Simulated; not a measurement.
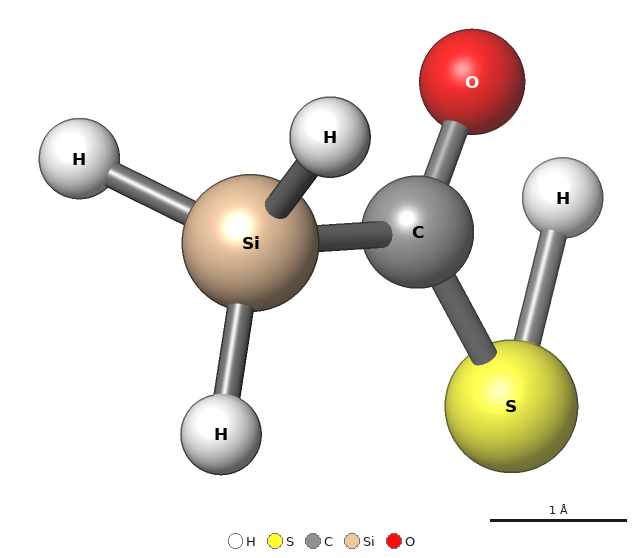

The structure as it stands in the input.

The calculation was set up as follows.

```yaml
crystal:
  periodic: [false, false, false]
  atoms:
    - {symbol: H, position_ang: [-0.044832, -0.863780, -2.222706]}
    - {symbol: S, position_ang: [0.530845, -1.849290, -1.047937]}
    - {symbol: C, position_ang: [0.012515, -0.295584, -0.636399]}
    - {symbol: Si, position_ang: [-0.013387, 0.517128, 1.087718]}
    - {symbol: O, position_ang: [-0.396873, 0.320409, -1.663168]}
    - {symbol: H, position_ang: [-1.434579, 0.773464, 1.421338]}
    - {symbol: H, position_ang: [0.738423, 1.789821, 0.985193]}
    - {symbol: H, position_ang: [0.607788, -0.392168, 2.076060]}
basis:
  gaussian: {orbitals: def2-SVP}
hamiltonian: {xc: pbe0, dispersion: d4}
md: {n_steps: 40, timestep: 0.25, temperature: 300, ensemble: nve, seed: 530, initial_velocities: maxwell_boltzmann}
```

Command:

```sh
dft run in.yaml --threads 4 --pin off --events-out ev --progress --plain --max-ram 9574MiB
```

Result (its end):

```
mean field -21842.01470207 eV, -802.6792352518 hartree, gradient 6.8e-5 eV, S^2 0.000000; 0 other end points of the search recorded, 0 dependent functions left out
the calculation of the forces begins
reference -21842.01472473 eV, -802.6792360847 hartree; 24, 24 occupied and 60, 60 virtual orbitals, 881 factors
881 factors; integrals over basis functions are off by at most 5.5e-4 eV
mean field -21842.01470207 eV, -802.6792352518 hartree, gradient 6.8e-5 eV, S^2 0.000000; 1 other end points of the search recorded, 0 dependent functions left out
the calculation of the forces begins
reference -21842.01472473 eV, -802.6792360847 hartree; 24, 24 occupied and 60, 60 virtual orbitals, 881 factors
md step    40: t =    10.00 fs  T =   826.3 K  F+E_penalty+E_count = -21842.16384725 eV  E_kin = 0.640822 eV  conserved = -21841.52302549 eV  (27 SCF iters)
Total energy: -21842.16386992 eV, -802.6847170690 hartree
Atom 0 at    -0.285963    -0.582528    -2.223011 Å, force    -0.154836     1.068638    -1.330683 eV/Å
Atom 1 at     0.543439    -1.845731    -1.046677 Å, force    -0.075153     0.039547     1.797474 eV/Å
Atom 2 at    -0.026122    -0.302284    -0.628821 Å, force     1.439744    -1.840504     0.097284 eV/Å
Atom 3 at    -0.008961     0.522910     1.116682 Å, force    -1.101074    -0.617165    -0.698883 eV/Å
Atom 4 at    -0.390127     0.294773    -1.720668 Å, force    -1.136665     0.841982    -0.150061 eV/Å
Atom 5 at    -1.474491     0.873010     1.404468 Å, force     0.764197    -0.107034     0.040459 eV/Å
Atom 6 at     0.856077     1.679547     1.018682 Å, force     0.349773     0.815197    -0.032647 eV/Å
Atom 7 at     0.600613    -0.450228     2.035034 Å, force    -0.085986    -0.200661     0.277056 eV/Å
Dipole moment:    -0.109138     0.308436     0.254711 e Å
```

The calculation finished and met its thresholds.

The run behind this (8 atoms in its input) took 36 s of wall time on 4 threads of Arm Neoverse V1. The host was shared, so the time is rough. The program was a development build.
